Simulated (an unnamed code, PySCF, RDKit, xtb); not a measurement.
# SiN2H4Br2: ranking a sample of isomers

A sample of isomers of SiN2H4Br2 is drawn. Aim: find which of them has the lowest free energy at 298.15 K, then its properties. The sample is small against all isomers, and the most stable one of this formula need not be in it. One structure proposed beforehand is put among the starts (marked given), to see whether the search confirms or beats it.

Plan: many cheap relaxations first (GFN2-xTB), then density-functional screening, relaxation at PBE0-D4/def2-SVP, vibrations (at GFN2-xTB) and a final energy. The numbers are computed, not measured.

## (1) Possible bonding patterns

Isomers were drawn by moving bonds and hydrogen atoms under normal valences; this is a sample, not all of them. O–O, O–halogen and N–halogen bonds and N–N–N chains are not drawn. That gives 2 candidates.

```csv
label,SMILES,spin
c143,N[Si](N)(Br)Br,singlet
c270,NN[SiH](Br)Br,singlet
```

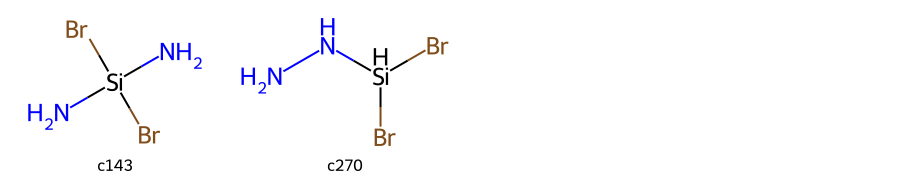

Structural formulas of the candidates.

Candidates are built by distance geometry, with a force field where one applies, in up to four conformers (letters a to d).

## (2) Cheap relaxation of all starts

All 6 starts are relaxed the same way. One of them, c143b (drawn by moving bonds, embedded by distance geometry and MMFF94), in full:

Input file start.xyz:

```xyz
9
c143b
Br    -0.722736     3.158585     1.116409
Br    -0.692518     2.359328    -2.480344
N     -2.876046     1.268346    -0.373743
N     -0.607874     0.242189    -0.117404
Si    -1.273951     1.746400    -0.446772
H     -2.980622     0.552207    -1.072141
H     -3.034130     0.871051     0.520393
H      0.377573     0.233946    -0.492450
H     -0.459522     0.199074     0.931878
```

Command:

```sh
$ xtb start.xyz --gfn 2 --opt
```

Standard output (excerpt; [...] marks lines left out):

```text
* xtb version 6.7.1
[...]
          :  # basis functions                  42          :
[...]
          :  # electrons                        32          :
[...]
          :  Hamiltonian                  GFN2-xTB          :
[...]
          :  net charge                          0          :
          :  unpaired electrons                  0          :
[...]
   *** convergence criteria satisfied after 17 iterations ***
[...]
   *** GEOMETRY OPTIMIZATION CONVERGED AFTER 24 ITERATIONS ***
[...]
   *** convergence criteria satisfied after 3 iterations ***
[...]
         ::                     SUMMARY                     ::
         :::::::::::::::::::::::::::::::::::::::::::::::::::::
         :: total energy             -17.899293746245 Eh    ::
         :: gradient norm              0.000932395904 Eh/a0 ::
         :: HOMO-LUMO gap              6.565905854169 eV    ::
         ::.................................................::
         :: SCC energy               -18.029616145024 Eh    ::
         :: -> isotropic ES            0.051396740703 Eh    ::
         :: -> anisotropic ES          0.001518394600 Eh    ::
         :: -> anisotropic XC         -0.016615413486 Eh    ::
         :: -> dispersion             -0.007852492924 Eh    ::
         :: repulsion energy           0.130322398779 Eh    ::
         :: add. restraining           0.000000000000 Eh    ::
         :: total charge               0.000000000000 e     ::
         :::::::::::::::::::::::::::::::::::::::::::::::::::::
[...]
        16        2.0000           -0.4204581             -11.4412 (HOMO)
        17                         -0.1791655              -4.8753 (LUMO)
[...]
     #   Z          covCN         q      C6AA      α(0)
     1  35          0.851    -0.233   191.342    22.302
     2  35          0.853    -0.225   191.112    22.289
     3   7          2.545    -0.394    30.223     8.165
     4   7          2.544    -0.397    30.325     8.178
     5  14          3.299     0.587   117.601    22.021
     6   1          0.861     0.162     1.322     1.801
     7   1          0.861     0.165     1.301     1.787
     8   1          0.861     0.174     1.246     1.748
     9   1          0.861     0.159     1.338     1.812
[...]
     #   Z sym  total        # sym  WBO       # sym  WBO       # sym  WBO
 ---------------------------------------------------------------------------
     1  35      1.155 --     5      0.981
     2  35      1.164 --     5      1.000
     3   7      3.222 --     5      1.137     6      0.965     7      0.963
     4   7      3.220 --     5      1.134     9      0.964     8      0.957
     5  14      4.270 --     3      1.137     4      1.134     2      1.000
                             1      0.981
     6   1      0.974 --     3      0.965
     7   1      0.973 --     3      0.963
     8   1      0.970 --     4      0.957
     9   1      0.975 --     4      0.964
 ---------------------------------------------------------------------------
[...]
molecular dipole:
                 x           y           z       tot (Debye)
 q only:       -0.256      -1.172       0.382
   full:       -0.657      -2.352       0.808       6.537
molecular quadrupole (traceless):
[...]
          | TOTAL ENERGY              -17.899293746245 Eh   |
          | GRADIENT NORM               0.000932395904 Eh/α |
          | HOMO-LUMO GAP               6.565905854169 eV   |
           -------------------------------------------------
[...]
```

## (3) Distinct minima at GFN2-xTB

6 of the 6 relaxations converged; 2 ended on a minimum already found. 4 distinct structures remain:

```csv
label,start,SMILES after,spin,energy (kcal/mol)
c143b,drawn,N[Si](N)(Br)Br,singlet,0.0
c143a,given,N[Si](N)(Br)Br,singlet,0.3
c270a,drawn,NN[SiH](Br)Br,singlet,31.1
c270b,drawn,NN[SiH](Br)Br,singlet,32.9
```

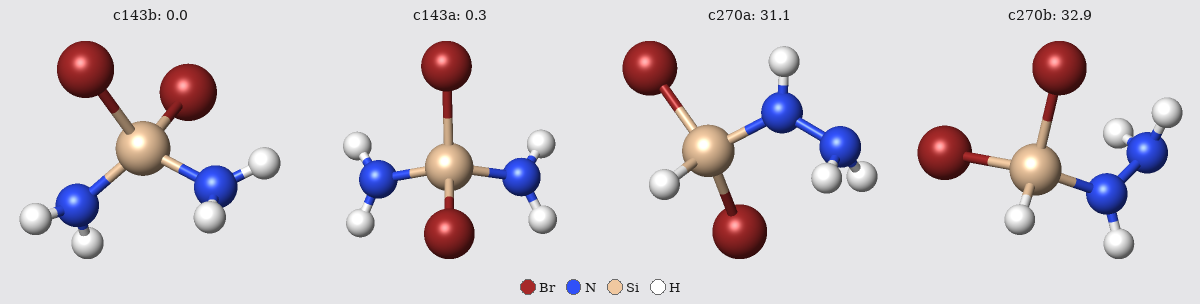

The 4 lowest minima that did not fall apart, with their GFN2-xTB energies in kcal/mol.

## (4) Single points on the low minima

A choice of the minima (the low ones first, few conformers of a pattern, up to a cap) and the lowest that fell apart get a single point at r2SCAN-D4/def2-SVP on the tight-binding geometry, and one at HF/STO-3G for comparison. The lowest singlets are also tried as triplets at the same geometry (label ending in t). The first, c143a:

Input file input.yaml:

```yaml
crystal:
  periodic: [false, false, false]
  atoms:
    - symbol: Br
      position_ang: [2.448766, -0.212566, 0.378499]
    - symbol: Br
      position_ang: [-0.105350, -1.650829, -1.851389]
    - symbol: "N"
      position_ang: [-0.016156, 1.302730, -0.829754]
    - symbol: "N"
      position_ang: [-0.498018, -0.892873, 1.163405]
    - symbol: Si
      position_ang: [0.309176, -0.244477, -0.191546]
    - symbol: H
      position_ang: [-0.771952, 1.481617, -1.465572]
    - symbol: H
      position_ang: [0.364741, 2.145235, -0.438511]
    - symbol: H
      position_ang: [-0.218611, -0.696794, 2.107686]
    - symbol: H
      position_ang: [-1.424096, -1.278343, 1.110081]
basis:
  gaussian: {orbitals: def2-SVP}
hamiltonian: {xc: r2scan, dispersion: d4}
scf: {lower_state_search: "off"}
output: {orbitals: {seedname: orbitals}}
```

Command:

```sh
$ dft run input.yaml --threads 2 --pin off --max-ram 6090MiB --events-out events.jsonl --progress --plain --runs-dir runs
```

Standard output (excerpt; [...] marks lines left out):

```text
Warning: RAYON_NUM_THREADS=2 ignored (pool sized by the plan → 2); use --threads N
Functional definition: r2SCAN
  name "r2SCAN"
[...]
1462 factors; their error is unknown
[...]
mean field -150995.36828271 eV, -5548.9774360531 hartree, gradient 4.2e-6 eV, S^2 0.000000; 0 other end points of the search recorded, 0 dependent functions left out
reference -150995.36829173 eV, -5548.9774363844 hartree; 51, 51 occupied and 79, 79 virtual orbitals, 1462 factors
Total energy: -150995.43761503 eV, -5548.9799839688 hartree
Checks for a lower state left out: stability, starts, cluster_reference, orbital_swaps, neighbouring_geometries, increment
```

Wall time 2.8 s (2 threads of Arm Neoverse V1, shared host); peak memory 0.18 GiB.

Relative energies in kcal/mol, each column from its lowest structure that stays in one piece:

```csv
label,SMILES,spin,GFN2-xTB,HF/STO-3G,r2SCAN-D4/def2-SVP
c143b,N[Si](N)(Br)Br,singlet,0.0,0.0,0.0
c143a,N[Si](N)(Br)Br,singlet,0.3,2.0,1.8
c270b,NN[SiH](Br)Br,singlet,32.9,36.4,53.1
c270a,NN[SiH](Br)Br,singlet,31.1,38.8,54.1
c143bt,N[Si](N)(Br)Br,triplet,–,–,145.5
c270bt,NN[SiH](Br)Br,triplet,–,–,186.5
```

## (5) Third filter: density-functional geometries

3 candidates are relaxed at PBE0-D4/def2-SVP (chosen among the lowest in one piece). The first, c143a:

Input file input.yaml:

```yaml
crystal:
  periodic: [false, false, false]
  atoms:
    - {symbol: Br, position_ang: [2.448766, -0.212566, 0.378499]}
    - {symbol: Br, position_ang: [-0.105350, -1.650829, -1.851389]}
    - {symbol: N, position_ang: [-0.016156, 1.302730, -0.829754]}
    - {symbol: N, position_ang: [-0.498018, -0.892873, 1.163405]}
    - {symbol: Si, position_ang: [0.309176, -0.244477, -0.191546]}
    - {symbol: H, position_ang: [-0.771952, 1.481617, -1.465572]}
    - {symbol: H, position_ang: [0.364741, 2.145235, -0.438511]}
    - {symbol: H, position_ang: [-0.218611, -0.696794, 2.107686]}
    - {symbol: H, position_ang: [-1.424096, -1.278343, 1.110081]}
basis:
  gaussian:
    orbitals: def2-SVP
hamiltonian:
  xc: pbe0
  dispersion: d4
scf:
  lower_state_search: "off"
relax:
  f_tol: 0.006
```

Command:

```sh
$ dft run input.yaml --threads 2 --pin off --max-ram 6090MiB --events-out events.jsonl --progress --plain --runs-dir runs
```

Standard output (excerpt; [...] marks lines left out):

```text
Warning: RAYON_NUM_THREADS=2 ignored (pool sized by the plan → 2); use --threads N
[...]
Functional definition: PBE0
  name "PBE0"
[...]
1366 factors; integrals over basis functions are off by at most 3.1e-4 eV
[...]
mean field -150975.18278353 eV, -5548.2356326404 hartree, gradient 5.1e-6 eV, S^2 0.000000; 0 other end points of the search recorded, 0 dependent functions left out
[...]
reference -150975.18280984 eV, -5548.2356336072 hartree; 51, 51 occupied and 79, 79 virtual orbitals, 1366 factors
relax step   1: F+E_penalty+E_count = -150975.44200924 eV  Δ(F+E_penalty+E_count) = +0.000e0 eV  max|allowed force component| = 3.492e-1 eV/Å  Δτ_max = 0.0000 Å  (15 SCF iters, accepted)
[...]
relax step   4: F+E_penalty+E_count = -150975.45858795 eV  Δ(F+E_penalty+E_count) = -1.653e-3 eV  max|allowed force component| = 1.415e-1 eV/Å  Δτ_max = 0.0479 Å  (18 SCF iters, accepted)
[...]
Atom 0 at     2.496603    -0.312419     0.287248 Å, force     0.000014    -0.000052     0.000134 eV/Å
Atom 1 at     0.016961    -1.693518    -1.875752 Å, force    -0.000042     0.000057    -0.000082 eV/Å
Atom 2 at    -0.296398     1.226864    -0.786939 Å, force    -0.000085    -0.000281     0.000412 eV/Å
Atom 3 at    -0.460074    -0.616075     1.276344 Å, force    -0.000091     0.000443    -0.000441 eV/Å
Atom 4 at     0.313812    -0.248391    -0.195044 Å, force    -0.000497     0.000391     0.000369 eV/Å
Atom 5 at    -0.209832     1.456009    -1.770000 Å, force     0.000465    -0.000004    -0.001245 eV/Å
Atom 6 at    -0.268924     2.049235    -0.193640 Å, force     0.000006     0.000757    -0.000017 eV/Å
Atom 7 at    -0.030241    -1.258563     1.931219 Å, force     0.000798    -0.000975     0.000408 eV/Å
Atom 8 at    -1.473407    -0.649442     1.309464 Å, force    -0.000568    -0.000337     0.000462 eV/Å
Dipole moment:    -0.384837     0.307955     0.244537 e Å
Checks for a lower state left out: stability, starts, cluster_reference, orbital_swaps, neighbouring_geometries, increment
```

Wall time 56 s (2 threads of Arm Neoverse V1, shared host); peak memory 0.33 GiB.

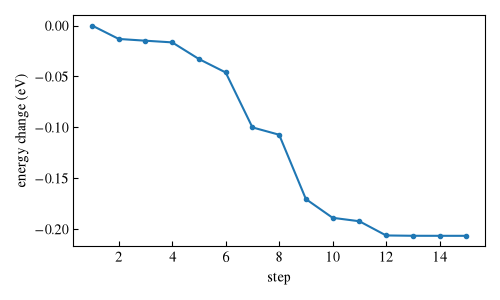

Energy along the run, all evaluated steps.

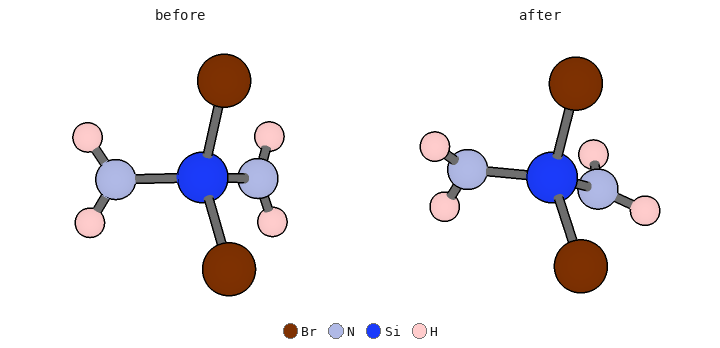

Before and after, at one scale.

After the run. Bond lengths: Br1–Si5 2.236 Å, Br2–Si5 2.236 Å, N3–Si5 1.703 Å, N4–Si5 1.703 Å, N3–H6 1.013 Å, N3–H7 1.014 Å, N4–H8 1.013 Å, N4–H9 1.014 Å. Some angles: Br1–Si5–Br2 105.9°, Br1–Si5–N3 116.7°, Br1–Si5–N4 104.5°, Br2–Si5–N3 104.5°, Br2–Si5–N4 116.7°, N3–Si5–N4 108.9°, Si5–N3–H6 120.2°, Si5–N3–H7 119.3°, Si5–N4–H8 120.2°, Si5–N4–H9 119.3°.

## (6) Ranking at PBE0-D4/def2-SVP

```csv
label,spin,r2SCAN-D4/def2-SVP (kcal/mol),"PBE0-D4/def2-SVP, relaxed (kcal/mol)",time,note
c143b,singlet,0.0,0.0,50 s,same minimum as c143a
c143a,singlet,1.8,0.0,56 s,
c270b,singlet,53.1,53.2,39 s,
```

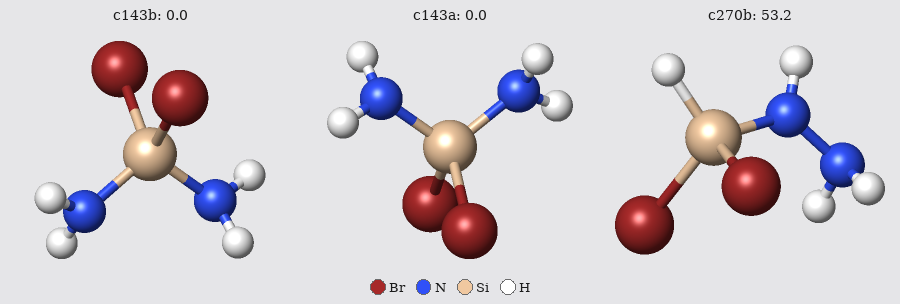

The relaxed structures, with energies at PBE0-D4/def2-SVP in kcal/mol.

## (7) Are they minima? Harmonic frequencies

The lowest few in one piece go on as finalists. In this search the thermal terms come from GFN2-xTB at its own nearest minimum. The first, c143a:

Input file start.xyz:

```xyz
9
c143a
Br     2.496603    -0.312419     0.287248
Br     0.016961    -1.693518    -1.875752
N     -0.296398     1.226864    -0.786939
N     -0.460074    -0.616075     1.276344
Si     0.313812    -0.248391    -0.195044
H     -0.209832     1.456009    -1.770000
H     -0.268924     2.049235    -0.193640
H     -0.030241    -1.258563     1.931219
H     -1.473407    -0.649442     1.309464
```

Command:

```sh
$ xtb start.xyz --gfn 2 --ohess tight
```

Standard output (excerpt; [...] marks lines left out):

```text
* xtb version 6.7.1
[...]
          :  # basis functions                  42          :
[...]
          :  # electrons                        32          :
[...]
          :  Hamiltonian                  GFN2-xTB          :
[...]
          :  net charge                          0          :
          :  unpaired electrons                  0          :
[...]
   *** convergence criteria satisfied after 15 iterations ***
[...]
   *** GEOMETRY OPTIMIZATION CONVERGED AFTER 7 ITERATIONS ***
[...]
   *** convergence criteria satisfied after 3 iterations ***
[...]
         ::                     SUMMARY                     ::
         :::::::::::::::::::::::::::::::::::::::::::::::::::::
         :: total energy             -17.899878026562 Eh    ::
         :: gradient norm              0.000492721985 Eh/a0 ::
         :: HOMO-LUMO gap              6.519146451988 eV    ::
         ::.................................................::
         :: SCC energy               -18.030524572794 Eh    ::
         :: -> isotropic ES            0.051187702806 Eh    ::
         :: -> anisotropic ES          0.002156190638 Eh    ::
         :: -> anisotropic XC         -0.015734072344 Eh    ::
         :: -> dispersion             -0.007849191439 Eh    ::
         :: repulsion energy           0.130646546232 Eh    ::
         :: add. restraining           0.000000000000 Eh    ::
         :: total charge               0.000000000000 e     ::
         :::::::::::::::::::::::::::::::::::::::::::::::::::::
[...]
        16        2.0000           -0.4210503             -11.4574 (HOMO)
        17                         -0.1814758              -4.9382 (LUMO)
[...]
molecular dipole:
                 x           y           z       tot (Debye)
 q only:       -0.785       0.628       0.499
   full:       -1.623       1.299       1.032       5.900
molecular quadrupole (traceless):
[...]
          | TOTAL ENERGY              -17.899878026569 Eh   |
          | TOTAL ENTHALPY            -17.837016219932 Eh   |
          | TOTAL FREE ENERGY         -17.880856847798 Eh   |
          | GRADIENT NORM               0.000492747064 Eh/α |
[...]
```

## (8) Thermal terms of the finalists

As xtb prints them, at 298.15 K, with its own treatment of low modes:

```csv
label,SMILES,spin,lowest mode (cm⁻¹),zero-point (kcal/mol),G − E (kcal/mol)
c143a,N[Si](N)(Br)Br,singlet,90,33.5,11.9
c270b,NN[SiH](Br)Br,singlet,39i,32.6,10.9
```

c270b keeps an imaginary mode, a small one that points to a nearly free motion; the harmonic terms are rough for it.

## (9) Energies at the top level

Each finalist gets a single point at CCSD(T)/def2-SVP + MP2/def2-TZVPP - MP2/def2-SVP.

c143a, CCSD(T)/def2-SVP:

Input file input.yaml:

```yaml
crystal:
  periodic: [false, false, false]
  atoms:
    - {symbol: Br, position_ang: [2.496603, -0.312419, 0.287248]}
    - {symbol: Br, position_ang: [0.016961, -1.693518, -1.875752]}
    - {symbol: "N", position_ang: [-0.296398, 1.226864, -0.786939]}
    - {symbol: N, position_ang: [-0.460074, -0.616075, 1.276344]}
    - {symbol: Si, position_ang: [0.313812, -0.248391, -0.195044]}
    - {symbol: H, position_ang: [-0.209832, 1.456009, -1.770000]}
    - {symbol: H, position_ang: [-0.268924, 2.049235, -0.193640]}
    - {symbol: H, position_ang: [-0.030241, -1.258563, 1.931219]}
    - {symbol: H, position_ang: [-1.473407, -0.649442, 1.309464]}
basis:
  gaussian: {orbitals: def2-SVP}
correlation: {method: ccsd_t, frozen_orbitals: {"N": 1, Br: 9, H: 0, Si: 5}}
```

Command:

```sh
$ dft run input.yaml --threads 2 --pin off --max-ram 6090MiB --events-out events.jsonl --progress --plain --runs-dir runs
```

Standard output (excerpt; [...] marks lines left out):

```text
Warning: RAYON_NUM_THREADS=2 ignored (pool sized by the plan → 2); use --threads N
Functional definition: HF
  name "HF"
[...]
1274 factors; integrals over basis functions are off by at most 1.1e-3 eV
[...]
mean field -150869.72487926 eV, -5544.3601261404 hartree, gradient 5.6e-6 eV, S^2 0.000000; 0 other end points of the search recorded, 0 dependent functions left out
25 core orbitals not correlated: weight in the atoms' cores, before any rotation towards them, 1.000 or more for the frozen orbitals, at most 0.000 for the correlated occupied ones
reference -150869.72487926 eV, -5544.3601261404 hartree; 26, 26 occupied and 79, 79 virtual orbitals, 1274 factors
second order -24.28970232 eV of doubles, -0.00000000 eV of singles
cycle   1  -24.42617353 eV  change   -1.4e-1 eV  update   8.8e-2
[...]
cycle   8  -24.96922001 eV  change   -2.4e-5 eV  update   2.8e-5
perturbative correction -0.60545363 eV, -0.0222500106 hartree
Total energy: -150895.29955290 eV, -5545.2999780616 hartree
```

It took 37 s on 2 threads of Arm Neoverse V1, shared host; peak memory 0.78 GiB.

## (10) c143a at MP2/def2-TZVPP

Input file input.yaml:

```yaml
crystal:
  periodic: [false, false, false]
  atoms:
    - symbol: Br
      position_ang: [2.496603, -0.312419, 0.287248]
    - symbol: Br
      position_ang: [0.016961, -1.693518, -1.875752]
    - symbol: N
      position_ang: [-0.296398, 1.226864, -0.786939]
    - symbol: "N"
      position_ang: [-0.460074, -0.616075, 1.276344]
    - symbol: Si
      position_ang: [0.313812, -0.248391, -0.195044]
    - symbol: H
      position_ang: [-0.209832, 1.456009, -1.770000]
    - symbol: H
      position_ang: [-0.268924, 2.049235, -0.193640]
    - symbol: H
      position_ang: [-0.030241, -1.258563, 1.931219]
    - symbol: H
      position_ang: [-1.473407, -0.649442, 1.309464]
basis:
  gaussian:
    orbitals: def2-TZVPP
correlation:
  method: mp2
  frozen_orbitals: {"N": 1, Br: 9, H: 0, Si: 5}
```

Command:

```sh
$ dft run input.yaml --threads 2 --pin off --max-ram 6090MiB --events-out events.jsonl --progress --plain --runs-dir runs
```

Standard output:

```text
Warning: RAYON_NUM_THREADS=2 ignored (pool sized by the plan → 2); use --threads N
[... 2 set-up lines as earlier in the session ...]
  exchange = exact_x
  correlation = 0
1593 factors; integrals over basis functions are off by at most 9.8e-4 eV
mean field evaluation 1: about -150889.3243 eV, gradient 4.5e1 eV
mean field evaluation 2: about -150889.5742 eV, gradient 4.5e1 eV
mean field evaluation 4: about -150893.6119 eV, gradient 3.1e0 eV
mean field evaluation 8: about -150893.6631 eV, gradient 2.8e-1 eV
mean field -150893.66332602 eV, -5545.2398478328 hartree, gradient 4.0e-6 eV, S^2 0.000000; 0 other end points of the search recorded, 0 dependent functions left out
25 core orbitals not correlated: weight in the atoms' cores, before any rotation towards them, 1.000 or more for the frozen orbitals, at most 0.000 for the correlated occupied ones
reference -150893.66332602 eV, -5545.2398478328 hartree; 26, 26 occupied and 205, 205 virtual orbitals, 1593 factors
second order -29.78454613 eV of doubles, -0.00000000 eV of singles
Total energy: -150923.44787216 eV, -5546.3344097146 hartree
```

Wall time 11 s (2 threads of Arm Neoverse V1, shared host); peak memory 0.76 GiB.

## (11) c270b at CCSD(T)/def2-SVP

Input file input.yaml:

```yaml
basis:
  gaussian: {orbitals: def2-SVP}
crystal:
  periodic: [false, false, false]
  atoms:
    - {symbol: Br, position_ang: [1.051215, 1.298320, -1.245534]}
    - {symbol: Br, position_ang: [-2.164018, 1.813793, -2.671206]}
    - {symbol: N, position_ang: [-1.922070, -0.131206, 0.516139]}
    - {symbol: "N", position_ang: [-1.692049, 1.245411, 0.492269]}
    - {symbol: Si, position_ang: [-0.981848, 2.097079, -0.803048]}
    - {symbol: H, position_ang: [-1.042968, -0.637877, 0.411367]}
    - {symbol: H, position_ang: [-2.534915, -0.400282, -0.253634]}
    - {symbol: H, position_ang: [-1.993041, 1.722531, 1.335630]}
    - {symbol: H, position_ang: [-0.904315, 3.536335, -0.458430]}
correlation: {method: ccsd_t, frozen_orbitals: {"N": 1, Br: 9, H: 0, Si: 5}}
```

Command:

```sh
$ dft run input.yaml --threads 2 --pin off --max-ram 6090MiB --events-out events.jsonl --progress --plain --runs-dir runs
```

Standard output (excerpt; [...] marks lines left out):

```text
Warning: RAYON_NUM_THREADS=2 ignored (pool sized by the plan → 2); use --threads N
[... 2 set-up lines as earlier in the session ...]
[...]
1274 factors; integrals over basis functions are off by at most 1.3e-3 eV
[...]
mean field -150867.29272227 eV, -5544.2707460196 hartree, gradient 8.9e-6 eV, S^2 0.000000; 0 other end points of the search recorded, 0 dependent functions left out
25 core orbitals not correlated: weight in the atoms' cores, before any rotation towards them, 1.000 or more for the frozen orbitals, at most 0.000 for the correlated occupied ones
reference -150867.29272227 eV, -5544.2707460196 hartree; 26, 26 occupied and 79, 79 virtual orbitals, 1274 factors
second order -24.26746161 eV of doubles, -0.00000000 eV of singles
cycle   1  -24.47651352 eV  change   -2.1e-1 eV  update   9.1e-2
[...]
cycle   8  -25.06313082 eV  change   -4.0e-6 eV  update   5.2e-5
perturbative correction -0.62356281 eV, -0.0229155106 hartree
Total energy: -150892.97941590 eV, -5545.2147145996 hartree
```

Run time: 37 s. Hardware: 2 threads of Arm Neoverse V1, shared host; peak memory 0.78 GiB.

(Continued in part 2 of 2.)
